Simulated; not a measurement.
# CdH2S2: complex band structure, part 2 of 3

Wanted: the relaxed cell of CdH2S2, its band edges and its decay constants. It is built by putting S for O in the CdH2O2 structure of space group C2, with the volume rescaled by atomic radii. The parent structure comes from the Materials Project.

PBE DFT, plane waves, PAW files (the session's first sound run).

So far. Step 2 (Cell and atoms at rest): The largest force component on a free atom ends at 0.0027 eV/Å.

The structure was built from a prototype and need not be the compound's stable phase.

### 3. Band edges

The energy window and the wavevectors of the next steps follow from the band edges, so these are searched first, off the mesh as well.

Input file input.yaml:

```yaml
crystal:
  lattice:
    - [3.6562316896, -2.1027922042, 0.1473906407]
    - [3.6562316896, 2.1027922042, 0.1473906407]
    - [-0.2762543134, 0.0, 6.1691420072]
  atoms:
    - { symbol: Cd, position: [0.0631347772, 0.9368652228, 0.0] }
    - { symbol: H, position: [0.3969469966, 0.2702820394, 0.5768709363] }
    - { symbol: H, position: [0.7297179606, 0.6030530034, 0.4231290637] }
    - { symbol: S, position: [0.3958242443, 0.2694839787, 0.7964137522] }
    - { symbol: S, position: [0.7305160213, 0.6041757557, 0.2035862478] }
kpoints:
  mp_grid: { grid: [8, 8, 4] }
  band_path: { path: [VBM, CBM], npoints: 30 }
scf:
  occupations: { method: fixed }
hamiltonian:
  xc: pbe
output:
  eigenvalues: true
  write_potential: true
  write_density: true
  volumetric_format: npy
```

Run with:

```bash
$ dft run input.yaml --threads 2 --pin off --max-ram 4096MiB --backend cpu --events-out ev --progress --plain --runs-dir out
```

Numbers of over 12 decimals in the logs are rounded to 6 here.

The log of the run:

```text
[...]
Crystal: 5 atoms, lattice volume = 95.032 Å³
Basis set: ecut = 420 eV, 1847 PW (Γ)
Bands: 22, of which v1, the nominal top of the filled ones, is band 17 counted from 1 (16 counted from 0)
Symmetry: 2 space group operations
[...]
k-points: 78 of 256 (time reversal used)
[...]
SCF iter   1: F=—  HF=-10091.660051 eV  |F-HF|=—  |Δ(HF+E_count)|=         —  Δρ=1.30e-3  dr2=1.01e-3  ethr=1.77e-3  ⟨swp⟩=4.8  Hψ=6931  notcnv=0  defer=221
[...]
SCF iter   6: F=-10091.660391 eV  HF=-10091.660391 eV  |F-HF|=4.18e-8  |Δ(HF+E_count)|=   2.98e-7  Δρ=7.67e-6  dr2=5.77e-8  ethr=2.94e-10  ⟨swp⟩=8.2  Hψ=7419  notcnv=0
SCF 1 converged in 6 iterations: F = -10091.660391 eV  dr2 = 5.77e-8
[...]
NSCF: frozen V_eff on 68 k-points
[...]
SCF converged after 6 iterations
Free energy (F): -10091.660391 eV
[...]
Internal energy: -10091.660391 eV  (E = F + TS)
E sigma→0 (E₀):  -10091.660391 eV
Fermi energy:    3.680068 eV
[...]
--- Band table (eV; the first three rows and the last of 78) ---
  k-point 0: bands = [... 13 lower, 3.0073, 3.0141, 3.2511, 3.2607, 5.5385, 6.9703, 9.5921, 10.3754, ... 1 higher]
  k-point 1: bands = [... 13 lower, 2.9684, 2.9716, 3.3012, 3.3142, 6.0242, 7.1721, 9.3972, 10.1359, ... 1 higher]
  k-point 2: bands = [... 13 lower, 2.9387, 2.9396, 3.3420, 3.3574, 6.7107, 7.3650, 9.0398, 9.1794, ... 1 higher]
  k-point 77: bands = [... 13 lower, 1.0549, 1.7541, 1.8530, 3.4560, 6.9743, 8.1475, 9.0972, 9.4927, ... 1 higher]
```

The job ended after 49 s (2 threads of Arm Neoverse N1, shared host; peak memory 0.39 GiB).

Reading the cycles: dr2 is the Hartree energy of the density residual (eV), the measure of convergence; HF is the Harris–Foulkes estimate of the energy, which meets the free energy F at convergence.

This step gave:

- free energy: -10091.6604 eV
- Fermi energy: 3.680 eV
- gap on the k-mesh: 1.858 eV
- gap on path: 1.858 eV, by band count; negative where bands overlap
- direct gap on path: 2.278 eV
- edge places on path: 0, 0.8586 1/A along the path

The electronic bands at the labelled points (eV, zero at the Fermi level (highest filled level under fixed occupations); v1 is the highest filled band, c1 the lowest empty one):

| point | v4 | v3 | v2 | v1 | c1 | c2 | c3 | c4 |
| --- | --- | --- | --- | --- | --- | --- | --- | --- |
| VBM | -3.01 | -2.12 | -1.95 | 0.00 | 3.26 | 4.66 | 5.80 | 6.60 |
| CBM | -0.67 | -0.67 | -0.43 | -0.42 | 1.86 | 3.29 | 5.91 | 6.70 |

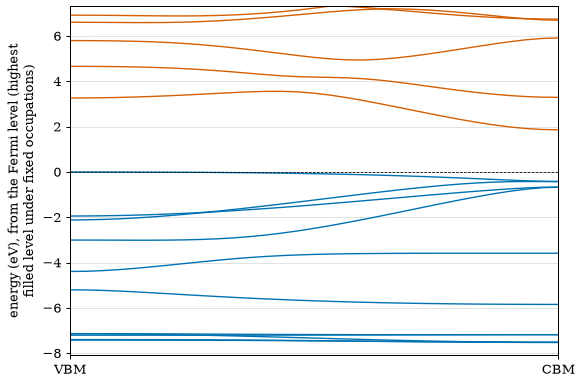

Electronic bands along the path; lines of filled and empty bands in two colours.

The searched edges give 1.86 eV, as on the mesh.

### 4. Complex bands, plane (001), k-mesh 6×6×4

This step: PBE DFT, plane waves, PAW files; complex bands by layer matching along the plane's normal.

The same crystal is laid in a cell whose first two vectors span the (001) plane (indices of the standard conventional cell, whose axes can be ordered otherwise than in the bulk input). At fixed energy and wavevector in the plane the solver finds all kz, real and complex. A few wavevectors are listed, (0, 0), (0, -0.5) and (0.5, 0) in units of the plane's reciprocal vectors; the slowest state needn't be among them.

Input file input.yaml:

```yaml
crystal:
  lattice:
    - [4.205584408, 0.0, 0.0]
    - [2.102792204, 3.659201302, 0.0]
    - [0.0, -0.027540431, 6.175262835]
  atoms:
    - { symbol: Cd, position: [0.0631347772, 0.0, 0.0] }
    - { symbol: H, position: [0.7297179606, 0.667229036, 0.5768709363] }
    - { symbol: H, position: [0.3969469966, 0.332770964, 0.4231290637] }
    - { symbol: S, position: [0.7305160213, 0.665308223, 0.7964137522] }
    - { symbol: S, position: [0.3958242443, 0.334691777, 0.2035862478] }
kpoints:
  mp_grid: { grid: [6, 6, 4] }
scf:
  occupations: { method: fixed }
hamiltonian:
  xc: pbe
output:
  eigenvalues: true
  transmission:
    leads: [[0, 0]]
    kpoints: [[0.0, 0.0], [0.0, -0.5], [0.5, 0.0]]
    e_range: [-1.0, 2.86]
    de: 0.08
```

The log of the run:

```text
[...]
Crystal: 5 atoms, lattice volume = 95.032 Å³
Basis set: ecut = 420 eV, 1847 PW (Γ)
Bands: 22, of which v1, the nominal top of the filled ones, is band 17 counted from 1 (16 counted from 0)
Symmetry: 2 space group operations
[...]
k-points: 47 of 144 (time reversal used)
[...]
SCF iter   1: F=—  HF=-10091.659451 eV  |F-HF|=—  |Δ(HF+E_count)|=         —  Δρ=1.31e-3  dr2=1.02e-3  ethr=1.77e-3  ⟨swp⟩=4.8  Hψ=4183  notcnv=0  defer=126
[...]
SCF iter   6: F=-10091.659807 eV  HF=-10091.659807 eV  |F-HF|=4.08e-8  |Δ(HF+E_count)|=   2.89e-7  Δρ=7.71e-6  dr2=5.85e-8  ethr=2.94e-10  ⟨swp⟩=8.3  Hψ=4430  notcnv=0
SCF 1 converged in 6 iterations: F = -10091.659807 eV  dr2 = 5.85e-8
[...]
transmission: 8 of 24 steps passed
transmission: 16 of 24 steps passed
transmission: 24 of 24 steps passed
SCF converged after 6 iterations
Free energy (F): -10091.659807 eV
[...]
Internal energy: -10091.659807 eV  (E = F + TS)
E sigma→0 (E₀):  -10091.659807 eV
Fermi energy:    3.680524 eV
[...]
--- Band table (eV; the first three rows and the last of 47) ---
  k-point 0: bands = [... 13 lower, 3.0078, 3.0145, 3.2515, 3.2611, 5.5387, 6.9706, 9.5923, 10.3755, ... 1 higher]
  k-point 1: bands = [... 13 lower, 2.9688, 2.9721, 3.3016, 3.3146, 6.0244, 7.1723, 9.3974, 10.1361, ... 1 higher]
  k-point 2: bands = [... 13 lower, 2.9392, 2.9401, 3.3424, 3.3578, 6.7109, 7.3652, 9.0400, 9.1797, ... 1 higher]
  k-point 46: bands = [... 13 lower, 0.3459, 1.7056, 2.2128, 3.0990, 7.2828, 8.7136, 9.1823, 9.9215, ... 1 higher]
--- Transmission ---
  basis      : 139 plane waves across, 8 finite elements along
  points     : 3, as listed
  energies   : 49 from -1.000000 to 2.840000 eV about the Fermi level, 0.080000 eV apart; the leads are filled to 0.929067 eV, and channels, transmission and decay are at 0.920000 eV
  crystal 0  : H2S2Cd1, at the sites [0, 0], period 6.1753 Å: whole cells are its period
    offset         : up to 0.0000 Å between an atom of the period and one for which it stands
    channels       : 0.000000e0 a spin
    conductance    : none, the energies end too early or step too widely for 300 K: set another output.transmission.e_range or a lower de, or, where they end at an eighth of basis.ecutwfc, a higher one
    slowest decay  : 0.2992 /Å at (0.0000, 0.0000)
```

The job ended after 25 s (2 threads; peak memory 0.43 GiB).

Numbers from this step:

```yaml
free_energy: -10091.6598 eV
fermi_energy: 3.681 eV
level_to_which_the_leads_are_filled: 0.9291 eV from the Fermi level
decay_constant_at_the_filling_level_zone_centre: 0.2992 Å⁻¹
decay_constant_at_the_filling_level_slowest_listed_point: 0.2992 Å⁻¹
```

K parallel (0, 0); values up to 1.5 1/Å, a degenerate pair printed once or twice; energies at which all values exceed this have no row. Table of Im kz of the slowest decaying states by energy, zero at the highest filled level on the SCF mesh:

| energy (eV) | decay 1 (Å⁻¹) | decay 2 (Å⁻¹) | decay 3 (Å⁻¹) | decay 4 (Å⁻¹) |
| --- | --- | --- | --- | --- |
| -1.0000 | 0.405 | 0.592 | 0.610 | 0.865 |
| -0.7600 | 0.184 | 0.187 | 0.404 | 0.843 |
| -0.5200 | 0.216 | 0.219 | 0.399 | 0.821 |
| -0.2800 | 0.226 | 0.265 | 0.391 | 0.798 |
| -0.0400 | 0.380 | 0.495 | 0.511 | 0.775 |
| 0.2800 | 0.360 | 0.633 | 0.644 | 0.741 |
| 0.5200 | 0.342 | 0.694 | 0.701 | 0.715 |
| 0.7600 | 0.318 | 0.688 | 0.736 | 0.741 |
| 1.0000 | 0.289 | 0.659 | 0.766 | 0.770 |
| 1.2400 | 0.252 | 0.629 | 0.789 | 0.791 |
| 1.4800 | 0.202 | 0.596 | 0.805 | 0.807 |
| 1.7200 | 0.125 | 0.561 | 0.817 | 1.01 |
| 1.9600 | 0.523 | 0.825 | 0.826 | 0.993 |
| 2.2800 | 0.465 | 0.829 | 0.833 | 0.964 |
| 2.5200 | 0.414 | 0.830 | 0.836 | 0.942 |
| 2.7600 | 0.352 | 0.828 | 0.837 | 0.916 |

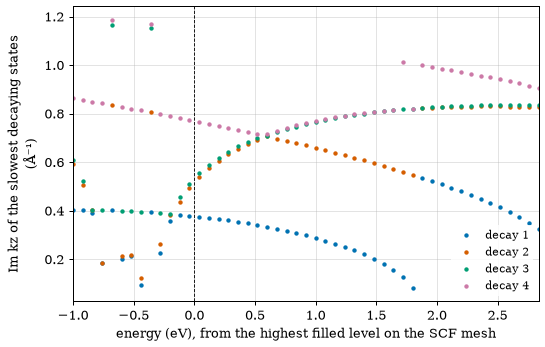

Im kz of the slowest decaying states, plotted against energy.

K parallel (0, -0.5); values up to 1.5 1/Å, a degenerate pair printed once or twice; energies at which all values exceed this have no row. Im kz of the slowest decaying states against energy, zero at the highest filled level on the SCF mesh:

| energy (eV) | decay 1 (Å⁻¹) | decay 2 (Å⁻¹) | decay 3 (Å⁻¹) | decay 4 (Å⁻¹) |
| --- | --- | --- | --- | --- |
| -1.0000 | 0.367 | 0.389 | 1.11 | - |
| -0.7600 | 0.362 | 0.387 | 1.08 | - |
| -0.5200 | 0.302 | 0.400 | 1.05 | - |
| -0.2800 | 0.152 | 0.410 | 1.02 | - |
| -0.0400 | 0.416 | 0.987 | - | - |
| 0.2800 | 0.318 | 0.419 | 0.946 | - |
| 0.5200 | 0.398 | 0.418 | 0.916 | - |
| 0.7600 | 0.414 | 0.449 | 0.885 | - |
| 1.0000 | 0.407 | 0.486 | 0.854 | - |
| 1.2400 | 0.398 | 0.512 | 0.823 | - |
| 1.4800 | 0.386 | 0.533 | 0.791 | - |
| 1.7200 | 0.371 | 0.548 | 0.758 | 1.49 |
| 1.9600 | 0.352 | 0.559 | 0.723 | 1.47 |
| 2.2800 | 0.320 | 0.568 | 0.675 | 1.45 |
| 2.5200 | 0.288 | 0.572 | 0.637 | 1.43 |
| 2.7600 | 0.245 | 0.573 | 0.595 | 1.41 |

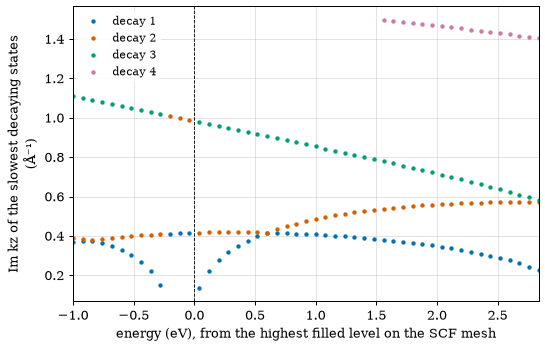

Im kz of the slowest decaying states against energy.

K parallel (0.5, 0); values up to 1.5 1/Å, a degenerate pair printed once or twice; energies at which all values exceed this have no row. Im kz of the slowest decaying states against energy, zero at the highest filled level on the SCF mesh:

| energy (eV) | decay 1 (Å⁻¹) | decay 2 (Å⁻¹) | decay 3 (Å⁻¹) | decay 4 (Å⁻¹) |
| --- | --- | --- | --- | --- |
| -1.000 | 0.368 | 0.389 | 1.11 | - |
| -0.520 | 0.297 | 0.401 | 1.04 | - |
| -0.040 | 0.416 | 0.980 | - | - |
| 0.520 | 0.401 | 0.418 | 0.909 | - |
| 1.000 | 0.408 | 0.487 | 0.848 | - |
| 1.480 | 0.386 | 0.533 | 0.784 | - |
| 1.960 | 0.353 | 0.558 | 0.717 | 1.48 |
| 2.520 | 0.289 | 0.571 | 0.629 | 1.44 |

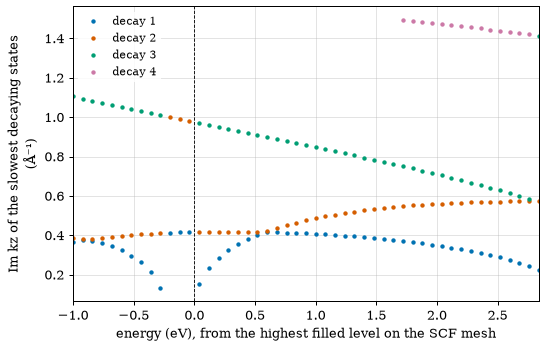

Im kz of the slowest decaying states against energy.

At the listed wavevectors the last open channel is at -0.04 eV and the next at +1.88 eV on the grid. At +0.92 eV, the grid energy nearest the filling level (the middle of the gap on the SCF mesh), the slowest state at the listed wavevectors decays with κ = 0.299 Å⁻¹, its amplitude falling by e over 3.3 Å. Through 1 nm of this crystal that state's transmission falls by exp(−2 × 0.299 Å⁻¹ × 10 Å) = 0.0025.

### 5. Complex bands, plane (100), k-mesh 4×6×6

The same for the (100) plane, at (0, 0) and (0.5, 0), to see how the decay depends on direction.

Input file input.yaml:

```yaml
crystal:
  lattice:
    - [6.175324247, 0.0, 0.0]
    - [0.0, 4.205584408, 0.0]
    - [-0.01631914, 2.102792204, 3.659164912]
  atoms:
    - { symbol: Cd, position: [0.0, 0.0631347772, 0.0] }
    - { symbol: H, position: [0.5768709363, 0.7297179606, 0.667229036] }
    - { symbol: H, position: [0.4231290637, 0.3969469966, 0.332770964] }
    - { symbol: S, position: [0.7964137522, 0.7305160213, 0.665308223] }
    - { symbol: S, position: [0.2035862478, 0.3958242443, 0.334691777] }
kpoints:
  mp_grid: { grid: [4, 6, 6] }
scf:
  occupations: { method: fixed }
hamiltonian:
  xc: pbe
output:
  eigenvalues: true
  transmission:
    leads: [[0, 0]]
    kpoints: [[0.0, 0.0], [0.5, 0.0]]
    e_range: [-1.0, 2.86]
    de: 0.06
```

The log of the run:

```text
[...]
Crystal: 5 atoms, lattice volume = 95.032 Å³
Basis set: ecut = 420 eV, 1847 PW (Γ)
Bands: 22, of which v1, the nominal top of the filled ones, is band 17 counted from 1 (16 counted from 0)
Symmetry: 2 space group operations
[...]
k-points: 47 of 144 (time reversal used)
[...]
SCF iter   1: F=—  HF=-10091.659475 eV  |F-HF|=—  |Δ(HF+E_count)|=         —  Δρ=1.31e-3  dr2=1.02e-3  ethr=1.77e-3  ⟨swp⟩=4.7  Hψ=4183  notcnv=0  defer=126
[...]
SCF iter   6: F=-10091.659807 eV  HF=-10091.659807 eV  |F-HF|=4.19e-8  |Δ(HF+E_count)|=   2.89e-7  Δρ=7.69e-6  dr2=5.84e-8  ethr=2.94e-10  ⟨swp⟩=8.3  Hψ=4446  notcnv=0
SCF 1 converged in 6 iterations: F = -10091.659807 eV  dr2 = 5.84e-8
[...]
transmission: 5 of 10 steps passed
transmission: 10 of 10 steps passed
SCF converged after 6 iterations
Free energy (F): -10091.659807 eV
[...]
Internal energy: -10091.659807 eV  (E = F + TS)
E sigma→0 (E₀):  -10091.659807 eV
Fermi energy:    3.680524 eV
[...]
--- Band table (eV; the first three rows and the last of 47) ---
  k-point 0: bands = [... 13 lower, 3.0078, 3.0145, 3.2515, 3.2611, 5.5387, 6.9706, 9.5923, 10.3755, ... 1 higher]
  k-point 1: bands = [... 13 lower, 1.8695, 2.5303, 2.8713, 3.5173, 6.5552, 7.6523, 8.7087, 10.8266, ... 1 higher]
  k-point 2: bands = [... 13 lower, 0.7679, 1.9681, 2.0199, 3.6511, 7.1818, 8.0949, 9.1614, 10.3873, ... 1 higher]
  k-point 46: bands = [... 13 lower, 0.4834, 1.7643, 2.3792, 3.0907, 7.3819, 8.3819, 8.9225, 9.9798, ... 1 higher]
--- Transmission ---
  basis      : 227 plane waves across, 5 finite elements along
  points     : 2, as listed
[...]
crystal 0  : S2H2Cd1, at the sites [0, 0], period 3.6592 Å: whole cells are its period
[...]
channels       : 0.000000e0 a spin
[...]
slowest decay  : 0.1874 /Å at (0.0000, 0.0000)
```

It took 56 s on 2 threads; peak memory 0.66 GiB.

This step gave:

```
decay constant at the filling level, zone centre          : 0.1874 Å⁻¹
decay constant at the filling level, slowest listed point : 0.1874 Å⁻¹
```

K parallel (0, 0); values up to 1.5 1/Å, a degenerate pair printed once or twice; energies at which all values exceed this have no row. Table of Im kz of the slowest decaying states by energy, zero at the highest filled level on the SCF mesh:

| energy (eV) | decay 1 (Å⁻¹) | decay 2 (Å⁻¹) | decay 3 (Å⁻¹) | decay 4 (Å⁻¹) |
| --- | --- | --- | --- | --- |
| -1.0000 | 0.868 | 0.994 | 1.19 | 1.43 |
| -0.7600 | 0.871 | 0.982 | 1.16 | 1.37 |
| -0.5200 | 0.0575 | 0.0699 | 0.872 | 0.969 |
| -0.2200 | 0.132 | 0.872 | 0.953 | 1.04 |
| 0.0200 | 0.178 | 0.274 | 0.699 | 0.870 |
| 0.2600 | 0.205 | 0.666 | 0.868 | 0.928 |
| 0.5000 | 0.222 | 0.726 | 0.864 | 0.918 |
| 0.7400 | 0.198 | 0.261 | 0.759 | 0.858 |
| 0.9800 | 0.184 | 0.279 | 0.78 | 0.848 |
| 1.2200 | 0.164 | 0.287 | 0.693 | 0.818 |
| 1.5200 | 0.127 | 0.289 | 0.661 | 0.758 |
| 1.7600 | 0.0718 | 0.284 | 0.647 | 0.714 |
| 2.0000 | 0.273 | 0.616 | 0.637 | 0.727 |
| 2.2400 | 0.258 | 0.540 | 0.628 | 0.716 |
| 2.4800 | 0.236 | 0.467 | 0.619 | 0.697 |
| 2.7200 | 0.205 | 0.388 | 0.610 | 0.674 |

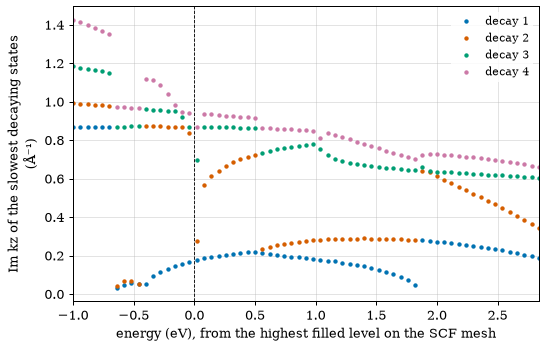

Im kz of the slowest decaying states, plotted against energy.

K parallel (0, 0). Table of Re kz of states that move upwards by energy, zero at the highest filled level on the SCF mesh:

| energy (eV) | channel 1 (Å⁻¹) | channel 2 (Å⁻¹) | channel 3 (Å⁻¹) |
| --- | --- | --- | --- |
| -1.000 | -0.351 | -0.217 | -0.122 |
| -0.820 | -0.290 | -0.127 | -0.0758 |
| -0.580 | -0.195 | - | - |
| -0.400 | 0.0447 | - | - |
| -0.220 | 0.219 | - | - |
| 0.020 | - | - | - |
| 0.200 | - | - | - |
| 0.380 | - | - | - |
| 0.620 | - | - | - |
| 0.800 | - | - | - |
| 0.980 | - | - | - |
| 1.220 | - | - | - |
| 1.400 | - | - | - |
| 1.580 | - | - | - |
| 1.820 | - | - | - |
| 2.000 | 0.0906 | - | - |
| 2.180 | 0.141 | - | - |
| 2.420 | 0.195 | - | - |
| 2.600 | 0.232 | - | - |
| 2.780 | 0.267 | - | - |

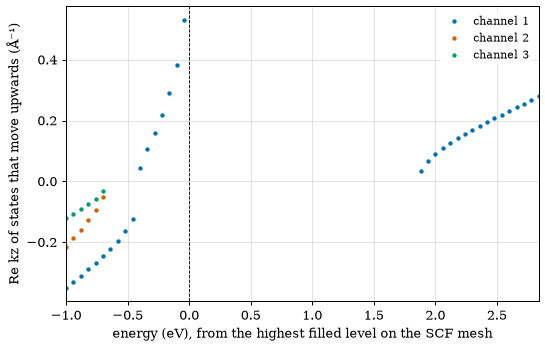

Re kz of states that move upwards, plotted against energy.

K parallel (0.5, 0); values up to 1.5 1/Å, a degenerate pair printed once or twice; energies at which all values exceed this have no row. The Im kz of the slowest decaying states by energy, zero at the highest filled level on the SCF mesh:

| energy (eV) | decay 1 (Å⁻¹) | decay 2 (Å⁻¹) | decay 3 (Å⁻¹) | decay 4 (Å⁻¹) |
| --- | --- | --- | --- | --- |
| -1.000 | 0.709 | 1.09 | 1.09 | 1.21 |
| -0.520 | 0.113 | 0.155 | 0.727 | 0.813 |
| 0.020 | 0.207 | 0.514 | 0.742 | 0.997 |
| 0.500 | 0.266 | 0.610 | 0.705 | 0.755 |
| 0.980 | 0.292 | 0.570 | 0.776 | 0.858 |
| 1.520 | 0.298 | 0.572 | 0.775 | 0.832 |
| 2.000 | 0.285 | 0.572 | 0.680 | 0.853 |
| 2.480 | 0.236 | 0.263 | 0.565 | 0.582 |

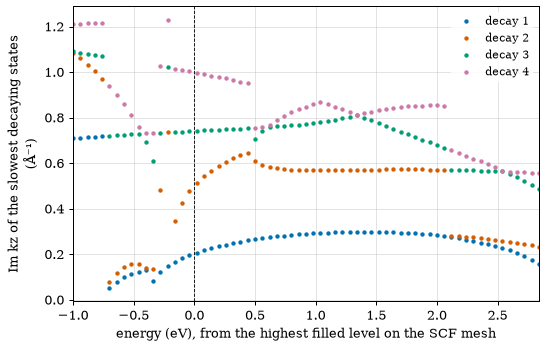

Im kz of the slowest decaying states, plotted against energy.

At the listed wavevectors the last open channel is at -0.04 eV and the next at +1.88 eV on the grid. At +0.92 eV, the grid energy nearest the filling level (the middle of the gap on the SCF mesh), the slowest state at the listed wavevectors decays with κ = 0.187 Å⁻¹, its amplitude falling by e over 5.3 Å; the first such run, plane (001), gave 0.299 Å⁻¹.

(Part 2 of 3 ends here.)

[Logs are printed without paths, hosts, clocks, repeated set-up lines and the standing remarks that a program may print on its own settings, such as how far it seeks lower states.]

[Hosts, paths, dates, database ids (printed as entryN), source tags and the programs' standing remarks are cut or masked in the printed files.]
